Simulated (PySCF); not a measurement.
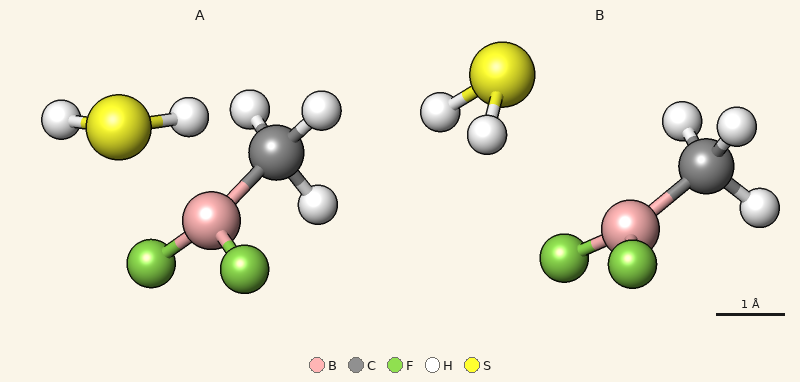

Two geometries of CH5BF2S (started from a transition state, displaced along its imaginary mode), drawn at one scale. One is the start of a relaxation, the other its converged end. The picture is a ball-and-stick view, seen at a tilt.

Computed with RKS PBE0-D4/def2-TZVP, density fitting (PySCF 2.14.0). 

**Which one is relaxed?**

Structure B is the relaxed one. The energy falls by 1.174 eV in 87 geometry steps. The atom that moves furthest after the best rigid fit is an H atom (2.24 Å). Largest moves by element: H 2.24 Å, S 0.90 Å, C 0.50 Å, B 0.41 Å, F 0.32 Å. Among the contacts that change: B–H 1.616 → 3.323 Å, B–S 2.268 → 3.162 Å, B–F 1.364 → 1.327 Å, H–S 1.313 → 1.342 Å. Among the angles between lasting bonds that change: B–C–H 94.1° → 108.9°, B–C–H 120.0° → 111.9°, B–C–H 118.4° → 111.9°. Cost: 19 min on 4 threads of Arm Neoverse V2, on a shared host.
